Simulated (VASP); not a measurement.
# Titanium: accuracy against cost in the SCF threshold and SCF solver

Aim: find what the SCF threshold and SCF solver change for Titanium, and what they cost. The series runs use r2SCAN. The SCF threshold tried: EDIFF = 0.01; EDIFF = 0.001; EDIFF = 1E-04; EDIFF = 1E-05; EDIFF = 1E-06; EDIFF = 1E-08. The SCF solver tried: ALGO = Normal; ALGO = Fast; ALGO = VeryFast; ALGO = All; ALGO = Damped; AMIX = 0.1, BMIX = 0.01; AMIX = 0.8; IMIX = 1, AMIX = 0.2. The atoms of the start are displaced at random from the sites of a P6_3/mmc cell.

Main program and level: VASP 6.6.1; r2SCAN; plane waves and PAW (Ti_sv).

### Step 1. Set-up

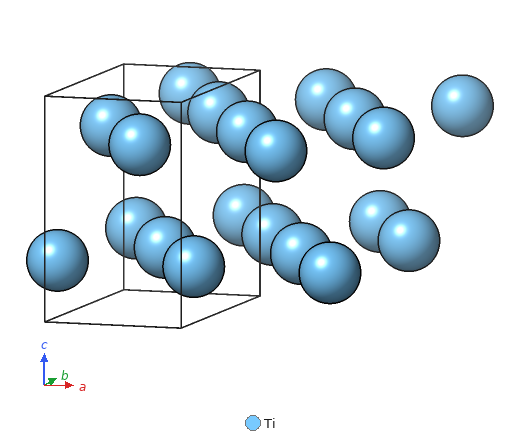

The starting structure, seen slightly off an axis (titanium blue). 2×2×1 cells are drawn. This picture shows the conventional cell, with its axes. Some periodic images of atoms are drawn too.

Structure file:

```cif
data_structure
_symmetry_space_group_name_H-M 'Cmcm'
_symmetry_Int_Tables_number 63
_cell_length_a 2.9500
_cell_length_b 5.1095
_cell_length_c 4.6800
_cell_angle_alpha 90.000
_cell_angle_beta 90.000
_cell_angle_gamma 90.000
_cell_volume 70.54
loop_
_atom_site_label
_atom_site_type_symbol
_atom_site_symmetry_multiplicity
_atom_site_Wyckoff_symbol
_atom_site_fract_x
_atom_site_fract_y
_atom_site_fract_z
_atom_site_occupancy
Ti1 Ti 4 c 0.00000 0.16032 0.25000 1
```

### Step 2. SCF threshold: EDIFF = 0.01

EDIFF stops the electronic loop; forces need it tighter than energies do. r2SCAN adds the kinetic-energy density, costs more than a GGA and is run with LASPH.

Input file INCAR:

```
SYSTEM = Ti
PREC = Accurate
ENCUT = 400
EDIFF = 0.01
NELM = 100
ISMEAR = -1
SIGMA = 0.05
LREAL = .FALSE.
ALGO = Normal
METAGGA = R2SCAN
LASPH = .TRUE.
NBANDS = 18
LORBIT = 11
LWAVE = .FALSE.
LCHARG = .FALSE.
KPAR = 2
ISIF = 2
```

Input file POSCAR:

```
Ti
1.0
    2.9500000000      0.0000000000      0.0000000000
   -1.4750000000      2.5547749412      0.0000000000
    0.0000000000      0.0000000000      4.6800000000
Ti
2
Direct
    0.3528290000      0.6602140000      0.2484870000
    0.6713060000      0.3395740000      0.7487300000
```

Input file KPOINTS:

```
Automatic mesh
0
Gamma
10 10 6
0 0 0
```

PAW data sets: Ti_sv (PBE family, release 64).

The run is started by

```
$ mpirun -np 2 vasp_std
```

Output:

```text
[banner, memory and clock lines left out]
running    2 mpi-ranks, on    1 nodes
 distrk:  each k-point on    1 cores,    2 groups
 distr:  one band on    1 cores,    1 groups

 POSCAR found type information on POSCAR Ti
 POSCAR found :  1 types and       2 ions
|                                                                             |
|               ----> ADVICE to this user running VASP <----                  |
|                                                                             |
|     You enforced a specific xc type in the INCAR file but a different       |
|     [... a line on the potential file left out ...]
|     I HOPE YOU KNOW WHAT YOU ARE DOING!                                     |
|                                                                             |

 LDA part: xc-table for (None), standard interpolation
 POSCAR, INCAR and KPOINTS ok, starting setup
 FFT: planning ... GRIDC
 FFT: planning ... GRID_SOFT
 FFT: planning ... GRID
 WAVECAR not read
 entering main loop
       N       E                     dE             d eps       ncg     rms          rms(c)
DAV:   1     0.230631062450E+03    0.23063E+03   -0.11851E+04 11008   0.145E+03
DAV:   2    -0.290266367666E+01   -0.23353E+03   -0.23051E+03 11166   0.430E+02
DAV:   3    -0.333036584229E+02   -0.30401E+02   -0.30087E+02 20920   0.126E+02
DAV:   4    -0.345590341028E+02   -0.12554E+01   -0.12544E+01 12398   0.271E+01
DAV:   5    -0.346186968638E+02   -0.59663E-01   -0.59651E-01 17602   0.431E+00    0.142E+01
DAV:   6    -0.257920768134E+02    0.88266E+01   -0.16763E+01 12628   0.487E+01    0.258E+00
DAV:   7    -0.258501325290E+02   -0.58056E-01   -0.58960E-01 13514   0.612E+00    0.158E+00
DAV:   8    -0.258808104975E+02   -0.30678E-01   -0.85417E-02 15372   0.253E+00    0.329E-01
DAV:   9    -0.258821697234E+02   -0.13592E-02   -0.10160E-02  7816   0.914E-01
   1 F= -.25882170E+02 E0= -.25874073E+02  d E =-.161925E-01
```

It took 1.9 min on 2 MPI ranks of AMD EPYC 9R14 (Zen 4), shared host; peak memory 0.38 GiB; 3.7 min of CPU time.

The logs omit lines about the potential files and the build; timing stands in the text.

From OUTCAR (step 2):

```text
ion  position               nearest neighbor table
   1  0.353  0.660  0.248-   2 2.85   2 2.85   2 2.91   2 2.91   2 2.92   2 2.92
   2  0.671  0.340  0.749-   1 2.85   1 2.85   1 2.91   1 2.91   1 2.92   1 2.92

  LATTYP: Found a hexagonal cell.
 ALAT       =     2.9500000000
 C/A-ratio  =     1.5864406780

 Subroutine GETGRP returns: Found  2 space group operations
 (whereof  1 operations were pure point group operations)

The static configuration has the point symmetry C_1 .
 The point group associated with its full space group is S_2 .

 Found    304 irreducible k-points:

   k-points           NKPTS =    304   k-points in BZ     NKDIM =    304   number of bands    NBANDS=     18

   dimension x,y,z NGX =    20 NGY =   20 NGZ =   32
   dimension x,y,z NGXF=    40 NGYF=   40 NGZF=   64

   ENCUT  =  400.0 eV  29.40 Ry    5.42 a.u.   4.81  4.81  7.63*2*pi/ulx,y,z

   NELECT =      24.0000    total number of electrons

 k-points in reciprocal lattice and weights: Automatic mesh
   0.00000000  0.00000000  0.00000000       0.002
   0.10000000  0.00000000  0.00000000       0.003
   0.00000000  0.10000000  0.00000000       0.003
  -0.10000000  0.10000000  0.00000000       0.003
   0.20000000  0.00000000  0.00000000       0.003
   0.00000000  0.20000000  0.00000000       0.003
  -0.20000000  0.20000000  0.00000000       0.003
   0.30000000  0.00000000  0.00000000       0.003
   0.00000000  0.30000000  0.00000000       0.003
[...]
-0.30000000 -0.40000000  0.50000000       0.003
   0.40000000  0.30000000  0.50000000       0.003

 average (electrostatic) potential at core
       1 -77.1519       2 -77.1519

 E-fermi :   8.2366

 k-point     1 :       0.0000    0.0000    0.0000
  band No.  band energies     occupation
    ...
      6     -25.8575      2.00000
      7     -25.8313      2.00000
      8     -25.8177      2.00000
      9       1.6896      2.00000
     10       5.4290      2.00000
     11       8.7497      0.00007
     12       9.0829      0.00000
     13       9.1375      0.00000
     14       9.1637      0.00000
     15       9.5712      0.00000
    ...

 k-point     2 :       0.1000    0.0000    0.0000
  band No.  band energies     occupation
    ...
      6     -25.8741      2.00000
      7     -25.8659      2.00000
      8     -25.8265      2.00000
      9       1.9751      2.00000
     10       5.6456      2.00000
     11       8.3159      0.34023
     12       8.6840      0.00026
     13       9.2937      0.00000
     14       9.4453      0.00000
     15       9.4995      0.00000
    ...

 k-point     3 :       0.0000    0.1000    0.0000
  band No.  band energies     occupation
    ...
      6     -25.8737      2.00000
      7     -25.8660      2.00000
      8     -25.8269      2.00000
      9       1.9751      2.00000
     10       5.6461      2.00000
     11       8.3178      0.32975
     12       8.6823      0.00027
     13       9.2958      0.00000
     14       9.4432      0.00000
     15       9.5027      0.00000
    ...

  Total       -0.9665276     -1.1737928     -1.2298997     -0.2007681     -0.0000115     -0.0003723
  in kB      -43.9040251    -53.3189405    -55.8675651     -9.1197884     -0.0005214     -0.0169125
  external PRESSURE =     -51.0301769 kB  Pullay stress =       0.0000000 kB

  energy-cutoff  :      400.00
  volume of cell :       35.27
      direct lattice vectors                 reciprocal lattice vectors
     2.950000000  0.000000000  0.000000000     0.338983051  0.195711956  0.000000000
    -1.475000000  2.554774941  0.000000000     0.000000000  0.391423911  0.000000000
     0.000000000  0.000000000  4.680000000     0.000000000  0.000000000  0.213675214

 POSITION                                       TOTAL-FORCE (eV/Angst)
 -----------------------------------------------------------------------------------
      0.06703      1.68670      1.16292        -0.125547      0.066920      0.003151
      1.47948      0.86754      3.50406         0.125547     -0.066920     -0.003151
 -----------------------------------------------------------------------------------
    total drift:                                0.000001      0.000002     -0.000023

  FREE ENERGIE OF THE ION-ELECTRON SYSTEM (eV)
  ---------------------------------------------------
  free  energy   TOTEN  =       -25.8821697234 eV

  energy  without entropy=      -25.8659772172  energy(sigma->0) =      -25.87407347

 total charge
# of ion       s       p       d       tot
------------------------------------------
    1        2.241   6.134   1.821  10.196
    2        2.241   6.134   1.821  10.196
--------------------------------------------------
tot          4.483  12.268   3.642  20.392

[... 3 further parts left out ...]
```

The k-mesh is coarse for a metal. The PAW data sets were made with PBE, which is usual practice but a small mismatch for other functionals.

This step gave:

- electronic steps: 9
- electrons: 24
- bands: 18
- irreducible k points: 304
- symmetry operations: 2
- free energy (TOTEN): -25.88 eV
- energy at zero smearing: -25.87 eV
- Fermi energy: 8.237 eV
- pressure: -5.103 GPa
- metallic: yes

The series starts at -12.9370 eV an atom and -5.10 GPa, after 9 cycles in 1.9 min.

### Step 3. SCF threshold: EDIFF = 0.001

INCAR, as its differences from that of step 2:

```diff
@@ -3,3 +3,3 @@
 ENCUT = 400
-EDIFF = 0.01
+EDIFF = 0.001
 NELM = 100
```

POSCAR is that of step 2.

KPOINTS is that of step 2.

The run is started by

```
$ mpirun -np 2 vasp_std
```

Output:

```text
[banner, memory and clock lines left out]
running    2 mpi-ranks, on    1 nodes
[...]
[... a notice as in an earlier step ...]

 LDA part: xc-table for (None), standard interpolation
 POSCAR, INCAR and KPOINTS ok, starting setup
[...]
entering main loop
       N       E                     dE             d eps       ncg     rms          rms(c)
[... 4 cycles as in an earlier step ...]
DAV:   5    -0.346186969563E+02   -0.59663E-01   -0.59651E-01 17618   0.431E+00    0.142E+01
DAV:   6    -0.257920772538E+02    0.88266E+01   -0.16763E+01 12628   0.487E+01    0.258E+00
DAV:   7    -0.258501326175E+02   -0.58055E-01   -0.58960E-01 13514   0.612E+00    0.158E+00
DAV:   8    -0.258808512601E+02   -0.30719E-01   -0.85824E-02 16132   0.253E+00    0.332E-01
DAV:   9    -0.258823107074E+02   -0.14594E-02   -0.11208E-02 13212   0.894E-01    0.876E-02
DAV:  10    -0.258822900400E+02    0.20667E-04   -0.34290E-04  6472   0.208E-01
   1 F= -.25882290E+02 E0= -.25874199E+02  d E =-.161821E-01
```

The job ended after 2.1 min (2 MPI ranks; peak memory 0.38 GiB).

Parts of OUTCAR (step 3):

```text
  Total       -0.4986392     -0.7043364     -0.7055365     -0.1995061     -0.0001027     -0.0001552
  in kB      -22.6504310    -31.9941202    -32.0486382     -9.0624626     -0.0046628     -0.0070483
  external PRESSURE =     -28.8977298 kB  Pullay stress =       0.0000000 kB

 POSITION                                       TOTAL-FORCE (eV/Angst)
 -----------------------------------------------------------------------------------
      0.06703      1.68670      1.16292        -0.124232      0.066290      0.003163
      1.47948      0.86754      3.50406         0.124232     -0.066290     -0.003163
 -----------------------------------------------------------------------------------
    total drift:                                0.000001      0.000002     -0.000023

  FREE ENERGIE OF THE ION-ELECTRON SYSTEM (eV)
  ---------------------------------------------------
  free  energy   TOTEN  =       -25.8822900400 eV

  energy  without entropy=      -25.8661079477  energy(sigma->0) =      -25.87419899

[... 2 parts as in an earlier step ...]

[... 1 further part left out ...]
[key lines of the parts left out:]
E-fermi :   8.2308
```

Against the run before the energy moves by -0.06 meV an atom and the pressure by +2.21 GPa, after 10 cycles in 2.1 min.

### Step 4. SCF threshold: EDIFF = 1E-04

INCAR, as its differences from that of step 3:

```diff
@@ -3,3 +3,3 @@
 ENCUT = 400
-EDIFF = 0.001
+EDIFF = 1E-04
 NELM = 100
```

POSCAR is that of step 3.

KPOINTS is that of step 3.

The run is started by

```
$ mpirun -np 2 vasp_std
```

Output:

```text
[... set-up lines as in an earlier step ...]
 entering main loop
       N       E                     dE             d eps       ncg     rms          rms(c)
[... 8 cycles as in an earlier step ...]
DAV:   9    -0.258823215025E+02   -0.14702E-02   -0.11316E-02 15036   0.894E-01    0.890E-02
DAV:  10    -0.258823021138E+02    0.19389E-04   -0.30264E-04 12386   0.167E-01
   1 F= -.25882302E+02 E0= -.25874212E+02  d E =-.161795E-01
```

Run time: 2.3 min. Hardware: 2 MPI ranks; peak memory 0.38 GiB; 4.6 min of CPU time.

Parts of OUTCAR (step 4):

```text
  Total       -0.5411541     -0.7478089     -0.7404339     -0.2003901      0.0002728     -0.0005106
  in kB      -24.5816512    -33.9688402    -33.6338305     -9.1026200      0.0123900     -0.0231950
  external PRESSURE =     -30.7281073 kB  Pullay stress =       0.0000000 kB

 POSITION                                       TOTAL-FORCE (eV/Angst)
 -----------------------------------------------------------------------------------
      0.06703      1.68670      1.16292        -0.124813      0.066473      0.002915
      1.47948      0.86754      3.50406         0.124813     -0.066473     -0.002915
 -----------------------------------------------------------------------------------
    total drift:                                0.000001      0.000002     -0.000023

  FREE ENERGIE OF THE ION-ELECTRON SYSTEM (eV)
  ---------------------------------------------------
  free  energy   TOTEN  =       -25.8823021138 eV

  energy  without entropy=      -25.8661226633  energy(sigma->0) =      -25.87421239

[... 2 parts as in an earlier step ...]

[... 1 further part left out ...]
[key lines of the parts left out:]
E-fermi :   8.2311
```

Against the run before the energy moves by -0.01 meV an atom and the pressure by -0.18 GPa, after 10 cycles in 2.3 min.

### Step 5. SCF threshold: EDIFF = 1E-05

INCAR, as its differences from that of step 4:

```diff
@@ -3,3 +3,3 @@
 ENCUT = 400
-EDIFF = 1E-04
+EDIFF = 1E-05
 NELM = 100
```

POSCAR is that of step 4.

KPOINTS is that of step 4.

The run is started by

```
$ mpirun -np 2 vasp_std
```

Output:

```text
[... set-up lines as in an earlier step ...]
 entering main loop
       N       E                     dE             d eps       ncg     rms          rms(c)
[... 9 cycles as in an earlier step ...]
DAV:  10    -0.258823031706E+02    0.18332E-04   -0.31320E-04 14930   0.167E-01    0.356E-02
DAV:  11    -0.258822753158E+02    0.27855E-04   -0.79895E-05 14352   0.107E-01    0.154E-02
DAV:  12    -0.258822742210E+02    0.10947E-05   -0.16156E-05  8524   0.453E-02
   1 F= -.25882274E+02 E0= -.25874180E+02  d E =-.161876E-01
```

It took 2.9 min on 2 MPI ranks; peak memory 0.38 GiB; 5.4 min of CPU time.

OUTCAR, selected parts (step 5):

```text
  Total       -0.3332757     -0.5389707     -0.5436805     -0.1989989      0.0002281     -0.0004522
  in kB      -15.1388794    -24.4824710    -24.6964104     -9.0394245      0.0103591     -0.0205409
  external PRESSURE =     -21.4392536 kB  Pullay stress =       0.0000000 kB

 POSITION                                       TOTAL-FORCE (eV/Angst)
 -----------------------------------------------------------------------------------
      0.06703      1.68670      1.16292        -0.125436      0.066780      0.002857
      1.47948      0.86754      3.50406         0.125436     -0.066780     -0.002857
 -----------------------------------------------------------------------------------
    total drift:                                0.000001      0.000002     -0.000023

  FREE ENERGIE OF THE ION-ELECTRON SYSTEM (eV)
  ---------------------------------------------------
  free  energy   TOTEN  =       -25.8822742210 eV

  energy  without entropy=      -25.8660866103  energy(sigma->0) =      -25.87418042

[... 2 parts as in an earlier step ...]

[... 1 further part left out ...]
[key lines of the parts left out:]
E-fermi :   8.2292
```

Against the run before the energy moves by +0.02 meV an atom and the pressure by +0.93 GPa, after 12 cycles in 2.9 min.

### Step 6. SCF threshold: EDIFF = 1E-06

INCAR, as its differences from that of step 5:

```diff
@@ -3,3 +3,3 @@
 ENCUT = 400
-EDIFF = 1E-05
+EDIFF = 1E-06
 NELM = 100
```

POSCAR is that of step 5.

KPOINTS is that of step 5.

The run is started by

```
$ mpirun -np 2 vasp_std
```

Output:

```text
[... set-up lines as in an earlier step ...]
 entering main loop
       N       E                     dE             d eps       ncg     rms          rms(c)
[... 10 cycles as in an earlier step ...]
DAV:  11    -0.258822753183E+02    0.27852E-04   -0.79920E-05 14390   0.107E-01    0.154E-02
DAV:  12    -0.258822743365E+02    0.98180E-06   -0.17231E-05 12198   0.452E-02    0.102E-02
DAV:  13    -0.258822769075E+02   -0.25710E-05   -0.44880E-06 12478   0.231E-02    0.788E-04
DAV:  14    -0.258822774983E+02   -0.59075E-06   -0.32535E-07  6436   0.475E-03
   1 F= -.25882277E+02 E0= -.25874182E+02  d E =-.161901E-01
```

The job ended after 3 min (2 MPI ranks; peak memory 0.39 GiB; 5.9 min of CPU time).

OUTCAR, selected parts (step 6):

```text
  Total       -0.3640247     -0.5697585     -0.5768527     -0.1991029      0.0002432     -0.0004496
  in kB      -16.5356373    -25.8809901    -26.2032382     -9.0441494      0.0110452     -0.0204220
  external PRESSURE =     -22.8732885 kB  Pullay stress =       0.0000000 kB

 POSITION                                       TOTAL-FORCE (eV/Angst)
 -----------------------------------------------------------------------------------
      0.06703      1.68670      1.16292        -0.125536      0.066836      0.002890
      1.47948      0.86754      3.50406         0.125536     -0.066836     -0.002890
 -----------------------------------------------------------------------------------
    total drift:                                0.000001      0.000002     -0.000023

  FREE ENERGIE OF THE ION-ELECTRON SYSTEM (eV)
  ---------------------------------------------------
  free  energy   TOTEN  =       -25.8822774983 eV

  energy  without entropy=      -25.8660873787  energy(sigma->0) =      -25.87418244

[... 2 parts as in an earlier step ...]

[... 1 further part left out ...]
[key lines of the parts left out:]
E-fermi :   8.2294
```

Against the run before the energy stays within 0.01 meV an atom; the pressure moves by -0.14 GPa, after 14 cycles in 3 min.

### Step 7. SCF threshold: EDIFF = 1E-08

INCAR, as its differences from that of step 6:

```diff
@@ -3,3 +3,3 @@
 ENCUT = 400
-EDIFF = 1E-06
+EDIFF = 1E-08
 NELM = 100
```

POSCAR is that of step 6.

KPOINTS is that of step 6.

The run is started by

```
$ mpirun -np 2 vasp_std
```

Output:

```text
[... set-up lines as in an earlier step ...]
 entering main loop
       N       E                     dE             d eps       ncg     rms          rms(c)
[... 12 cycles as in an earlier step ...]
DAV:  13    -0.258822769083E+02   -0.25718E-05   -0.44967E-06 12804   0.231E-02    0.778E-04
DAV:  14    -0.258822775144E+02   -0.60612E-06   -0.46683E-07 16610   0.477E-03    0.135E-03
DAV:  15    -0.258822775280E+02   -0.13589E-07   -0.17598E-08  9356   0.106E-03    0.750E-04
DAV:  16    -0.258822774851E+02    0.42862E-07   -0.10469E-08  6684   0.134E-03    0.186E-04
DAV:  17    -0.258822774731E+02    0.12016E-07   -0.23801E-09  6272   0.541E-04    0.347E-05
DAV:  18    -0.258822774745E+02   -0.13515E-08   -0.65705E-10  6174   0.277E-04
   1 F= -.25882277E+02 E0= -.25874182E+02  d E =-.161902E-01
```

Wall time 3.5 min (2 MPI ranks); peak memory 0.39 GiB.

OUTCAR, selected parts (step 7):

```text
  Total       -0.3661797     -0.5719451     -0.5787811     -0.1991331      0.0002433     -0.0004436
  in kB      -16.6335271    -25.9803149    -26.2908349     -9.0455193      0.0110527     -0.0201499
  external PRESSURE =     -22.9682256 kB  Pullay stress =       0.0000000 kB

 POSITION                                       TOTAL-FORCE (eV/Angst)
 -----------------------------------------------------------------------------------
      0.06703      1.68670      1.16292        -0.125506      0.066819      0.002879
      1.47948      0.86754      3.50406         0.125506     -0.066819     -0.002879
 -----------------------------------------------------------------------------------
    total drift:                                0.000001      0.000002     -0.000023

  FREE ENERGIE OF THE ION-ELECTRON SYSTEM (eV)
  ---------------------------------------------------
  free  energy   TOTEN  =       -25.8822774745 eV

  energy  without entropy=      -25.8660872977  energy(sigma->0) =      -25.87418239

[... 2 parts as in an earlier step ...]

[... 1 further part left out ...]
[key lines of the parts left out:]
E-fermi :   8.2294
```

Against the run before the energy stays within 0.01 meV an atom; the pressure moves by -0.01 GPa, after 18 cycles in 3.5 min.

(Part 1 of 3 ends here.)

[Lines on the potential files, build, host, timing and source positions are cut from VASP's logs without a mark.]

[Logs are printed without paths, hosts, clocks, repeated set-up lines and the standing remarks that a program may print on its own settings, such as how far it seeks lower states.]

[Hosts, paths, dates, database ids (printed as entryN), source tags and the programs' standing remarks are cut or masked in the printed files.]

[A measured line is paired with the nearest computed mode of its activity, which favours agreement.]

[In band tables of VASP the shares of atoms and orbitals are scaled to a sum of 1 inside the atoms' spheres.]
